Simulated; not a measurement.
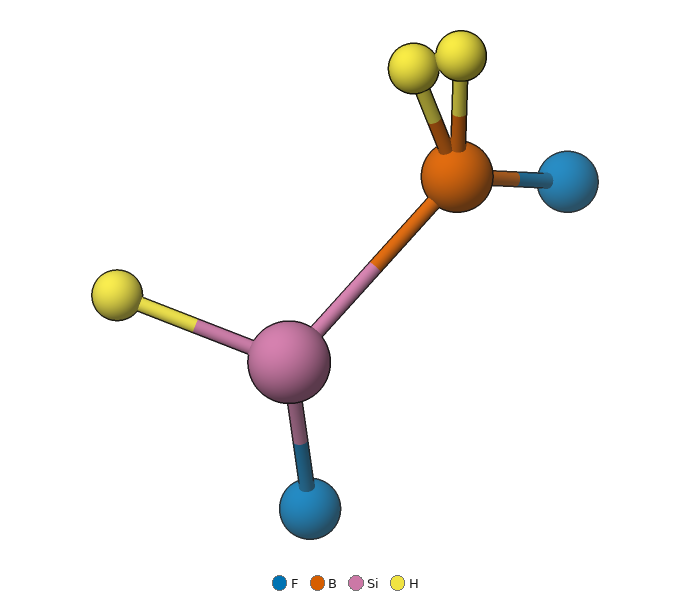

Starting geometry of the run.

The calculation was set up as follows.

```yaml
crystal:
  periodic: [false, false, false]
  atoms:
    - {symbol: F, position_ang: [-1.428433, 0.803761, -1.452233]}
    - {symbol: B, position_ang: [-0.420231, 0.947133, -0.614766]}
    - {symbol: Si, position_ang: [0.316497, -0.626782, 0.440037]}
    - {symbol: F, position_ang: [-0.457654, -1.994040, 0.115914]}
    - {symbol: H, position_ang: [0.038913, 2.055300, -0.507911]}
    - {symbol: H, position_ang: [0.050777, 1.887166, -0.148945]}
    - {symbol: H, position_ang: [0.194459, -0.361426, 1.899478]}
basis:
  gaussian: {orbitals: def2-SVP}
hamiltonian: {xc: pbe, dispersion: d4}
relax: {f_tol: 0.03, max_steps: 250}
```

It was started with:

```sh
dft run in.yaml --threads 2 --pin off --events-out ev --progress --plain --max-ram 4352MiB
```

Output (its end):

```
mean field -14020.20316370 eV, -515.2329630310 hartree, gradient 1.5e-5 eV, S^2 0.000000; 1 other end points of the search recorded, 0 dependent functions left out
the calculation of the forces begins
reference -14020.20319425 eV, -515.2329641536 hartree; 20, 20 occupied and 55, 55 virtual orbitals, 820 factors
Total energy: -14020.31230637 eV, -515.2369739500 hartree
Atom 0 at    -1.259195     1.202184    -1.772346 Å, force     0.000265    -0.006224     0.005661 eV/Å
Atom 1 at    -0.725951     1.143498    -0.536645 Å, force     0.000190     0.015687     0.004148 eV/Å
Atom 2 at    -0.281319    -0.405261     0.545230 Å, force     0.010479    -0.016213    -0.008639 eV/Å
Atom 3 at     0.076895    -1.925511     0.048376 Å, force    -0.007153     0.017803     0.009583 eV/Å
Atom 4 at     0.591383     0.706532    -0.502483 Å, force     0.003230     0.000439     0.005371 eV/Å
Atom 5 at    -0.723459     2.097045     0.230897 Å, force    -0.005886    -0.003406    -0.010157 eV/Å
Atom 6 at     0.615974    -0.107373     1.718545 Å, force    -0.001126    -0.008086    -0.005966 eV/Å
Dipole moment:     0.098763    -0.035649     0.332829 e Å
```

Time and hardware: the calculation behind this (7 atoms in its input) took 18 s of wall time on 2 threads of Arm Neoverse V2. The host was shared, so the time is rough. The program was a development build.
